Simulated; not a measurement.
Single-point calculation of Sr

Sr (1 atom in the cell), computed with DFT, PBE, plane waves, PAW, no spin polarisation.

The structure was made by a generator, so it may or may not be a known phase. Figures and captions count atoms from 1; the log counts them from 0 in places.

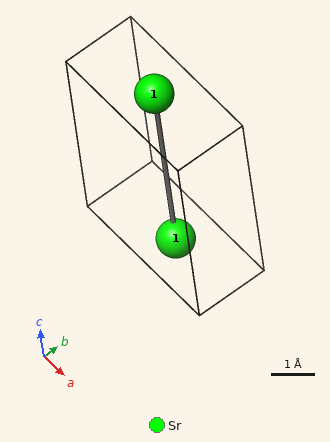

Figure 1. The structure (ball-and-stick view of the cell of the calculation, seen slightly off an axis; atoms are numbered from 1 in the order of the input). An atom can appear more than once, as a periodic image.

**Input file**
```yaml
crystal:
  lattice:
    - [-2.3802060172, 2.3802060172, 2.3754726526]
    - [2.3802060172, -2.3802060172, 2.3754726526]
    - [2.3802060172, 2.3802060172, -2.3754726526]
  atoms:
    - { symbol: Sr, position: [0.5, 0.5, 0.0] }
kpoints:
  mp_grid: { grid: [16, 16, 16] }
hamiltonian:
  xc: pbe
scf:
  occupations: { method: gaussian, width: 0.1 }
  eigensolver: { kind: davidson }
output:
  forces: true
  eigenvalues: true
  stress: true
```

Run as:
```bash
dft run input.yaml --threads 1 --pin off --max-ram 2560MiB --backend cpu --events-out ev --progress --plain --runs-dir out
```

**Log**
```
Engine: dft, x86_64-unknown-linux-gnu
Pseudopotentials: kind: paw
Pseudopotential: Sr, paw, valence charge 10, recommended cutoff 420 eV (normal), Sr.paw
Functional definition: PBE
  parameter kappa = 0.804
  parameter beta = 0.06672455060314922
  exchange = pbe_x(kappa = kappa, mu = beta*pi^2/3)
  correlation = pbe_c(beta = beta)
Crystal: 1 atoms, lattice volume = 53.832 Å³
Basis set: ecut = 420 eV, 1055 PW (Γ), exchange–correlation on 60×60×60 points (8 copies of the dense FFT grid, shifted against one another)
Bands: 9, of which v1, the nominal top of the filled ones, is band 5 counted from 1 (4 counted from 0)
Symmetry: 16 space group operations
Space group: I4/mmm (ITA 139), of the structure as read, at distance tolerance 3.8e-5 Å
k-points: 349 of 4096
Non-local potential: Sr, projectors of the file, l = 0: 3, l = 1: 2, l = 2: 2
PAW form: soft (Blöchl's): semilocal exchange-correlation on the pseudo side does not see the compensation charge
PAW one-centre angular grid: Sr, 110 points (default); XC on 64 Gauss nodes
Initial density: superposition of atomic densities (neutral atoms: chi_scale 0, normalization atom), corrected by the library's trained network
Initial wavefunctions: pseudopotential atomic-orbital guess
Functional: x = pbe(κ = 0.804, μ = 0.2195149727645171), c = pbe(β = 0.06672455060314922)
SCF iter   1: F=—  HF=-3544.217797 eV  |F-HF|=—  |Δ(HF+E_count)|=         —  Δρ=8.90e-4  dr2=3.39e-4  ethr=1.77e-3  ⟨swp⟩=10.4  Hψ=19068  notcnv=1
preconditioner: auto → Kerker (q_TF=auto, 2.061 Å⁻¹)  [metal: Δε(μ)=0.013 eV  Ē_g=3.546 eV  σ=0.100 eV  W_gap=0.07  n_scr=12 (ndim 8)  ℏωp=7.2 eV  f_vac=0.000  D(μ)=1.06/eV (n_scr^D=12)]
SCF iter   2: F=—  HF=-3544.218148 eV  |F-HF|=—  |Δ(HF+E_count)|=   3.51e-4  Δρ=5.63e-4  dr2=1.56e-4  ethr=3.39e-6  ⟨swp⟩=3.5  Hψ=7156  notcnv=0  defer=4
iter 3 solved again at ethr=8.25e-8 eV; its pass at ethr=1.56e-6 eV (dr2=8.25e-6 eV) is discarded
SCF iter   3: F=—  HF=-3544.218265 eV  |F-HF|=—  |Δ(HF+E_count)|=   1.16e-4  Δρ=1.73e-4  dr2=9.74e-6  ethr=8.25e-8  ⟨swp⟩=3.0  Hψ=11411  notcnv=0  defer=4
eigensolver tolerance schedule calibrated: the retry pair's looser diagonalisation under-reported the residual by θ = 0.15 (0.12/decade); ethr = c·dr2/N_el runs at the constant in force after the calibration composes with the one it found (an armed cap, an earlier calibration), c = 7.0e-2
SCF iter   4: F=—  HF=-3544.218267 eV  |F-HF|=—  |Δ(HF+E_count)|=   2.08e-6  Δρ=5.03e-5  dr2=1.80e-6  ethr=6.78e-8  ⟨swp⟩=2.0  Hψ=4999  notcnv=0  defer=4
SCF iter   5: F=—  HF=-3544.218267 eV  |F-HF|=—  |Δ(HF+E_count)|=   7.10e-7  Δρ=1.84e-5  dr2=2.13e-7  ethr=1.25e-8  ⟨swp⟩=3.1  Hψ=5452  notcnv=0  defer=4
SCF iter   6: F=-3544.218267 eV  HF=-3544.218267 eV  |F-HF|=7.11e-9  |Δ(HF+E_count)|=   6.45e-8  Δρ=8.87e-6  dr2=2.17e-8  ethr=1.48e-9  ⟨swp⟩=3.2  Hψ=5528  notcnv=0  defer=4
the search or the solves at the SCF's close seem to have found levels that the self-consistency loop had missed (the run counts 1). By its estimate they hold under 1e-12 electrons; where the run keeps them, the occupations were computed again with them
SCF 1 converged in 6 iterations: F = -3544.218267 eV  dr2 = 2.17e-8
  Residual-converged pass: ⟨swp⟩=4.0  Hψ=7030  notcnv=0  max |occ|·‖R‖ = 6.6e-6 eV (tolerance 6.7e-6 eV)  dr2=2.22e-8  dr2_onsite=5.62e-9  max |Δocc| = 6.8e-9
  greatest PAW one-centre occupation: 0.988 electrons in one spin orbital (limit 2), on the Sr atom at site 0 (counted from 0), in its partial waves of l = 0
SCF converged after 6 iterations
Free energy (F): -3544.218267 eV
Harris-Foulkes:  -3544.218267 eV  (|F-HF|=7.11e-9)
Internal energy: -3544.212974 eV  (E = F + TS)
E sigma→0 (E₀):  -3544.215621 eV
Entropy (-TS):   -0.005293 eV (-5.293 meV/atom)
Fermi energy:    5.231359 eV
--- Per-component energies (eV) ---
  E_band       = -134.407995
  E_kinetic    = 241.639906
  E_local      = -764.889562  (includes V_loc(G=0)·N_el)
  E_nonlocal   = 202.782908
  E_hartree    = 193.061555
  E_xc         = -171.323361
  E_vxc        = -159.382856  (∫ρ·V_xc dr)
  E_paw        = -2694.708029  (= ΣΔE_a)
  E_vpaw       = -40.684081  (= ΣTr[D̂ρ^β])
  E_aug_tail   = -0.000001  (compensation charges beyond the density's cutoff)
  E_ewald      = -550.776390
  E_smearing   = -0.005293  (= −TS)
  E_closure    = 0.000000  (closes the sum)
  Σ components = -3544.218267   (vs F -3544.218267, Δ=0.00e0)
--- Forces (eV/Å), atoms counted from 1 ---
  atom   1  Sr     0.00000000     0.00000000     0.00000000
  max |Σ_I F_I| component: 3.16e-30 eV/Å
--- Stress (GPa, compression-positive) ---
       -0.002385      -0.000000      -0.000000
       -0.000000      -0.002385      -0.000000
        0.000000      -0.000000       0.003839
  P = ⅓ Tr σ = -0.0003 GPa (-0.003 kbar)
--- Band table (eV; the first three rows and the last of 349) ---
  k-point 0: bands = ["-31.3198", "-13.2038", "-13.2037", "-13.2037", "1.5488", "7.6240", "7.6357", "7.6357", "8.9688"]
  k-point 1: bands = ["-31.3192", "-13.2121", "-13.2066", "-13.2037", "1.6169", "7.5731", "7.5838", "7.7013", "8.8676"]
  k-point 2: bands = ["-31.3174", "-13.2360", "-13.2143", "-13.2037", "1.8173", "7.4069", "7.4197", "7.8967", "8.7003"]
  k-point 348: bands = ["-31.2900", "-13.3569", "-13.3569", "-13.3562", "5.0598", "5.0640", "8.8880", "8.8880", "8.9151"]
```

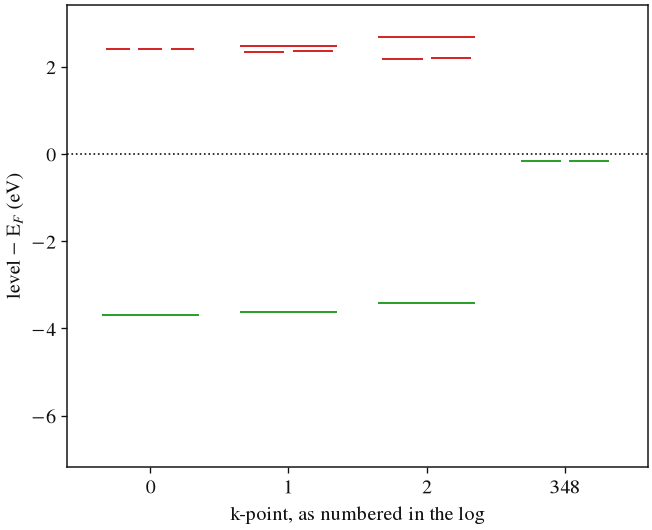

Figure 2. Kohn–Sham levels near the Fermi level (dotted) at the few k-points that the log prints; levels within 0.02 eV of each other stand side by side. The system is metallic on the full mesh.

**Results in brief**

- outcome: converged
- space group (tolerance 0.01 Å): I4/mmm (139)
- electrons treated: 10
- free energy: −3544.2183 eV
- Fermi energy: 5.231 eV
- gap on the k-point mesh: none (metallic)
- pressure: 0.00 GPa
- largest force (length of the vector): under 0.001 eV/Å
- hardware: 1 thread of Intel Xeon @ 2.50GHz (Skylake/Cascade Lake), 189 GiB of memory available, shared host
- wall time: 23 s
- peak memory: 0.39 GiB

**Notes**

Settings chosen away from the usual ones: scf.eigensolver.kind set to davidson; basis.ecutwfc removed.
